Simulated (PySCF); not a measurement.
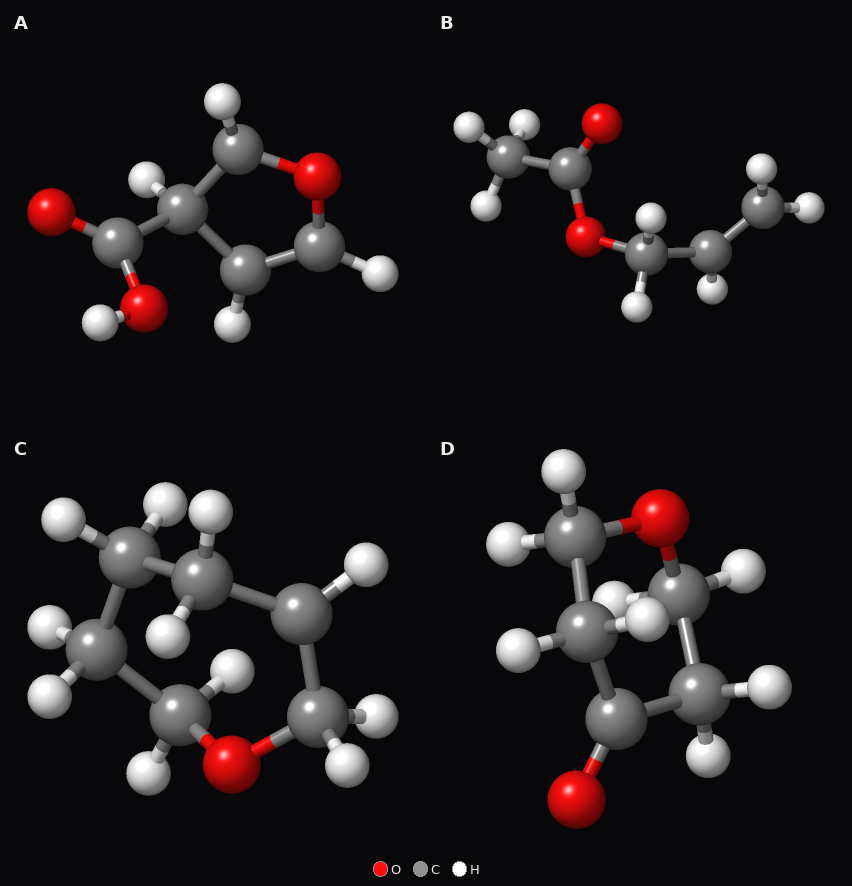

Figure drawn from computed geometries.

Which panel belongs to which SMILES?
(1) [CH]1CCCCOC1
(2) O=C(O)[C@H]1[CH]OC=C1
(3) O=C1CCOCC1
(4) C=CCOC(C)=O

A is (2), B is (4), C is (1), D is (3).

Timing: 4 timed runs behind this (inputs of 13 to 18 atoms) took 40 s to 4.2 min of wall time each, on one thread (processor not recorded).
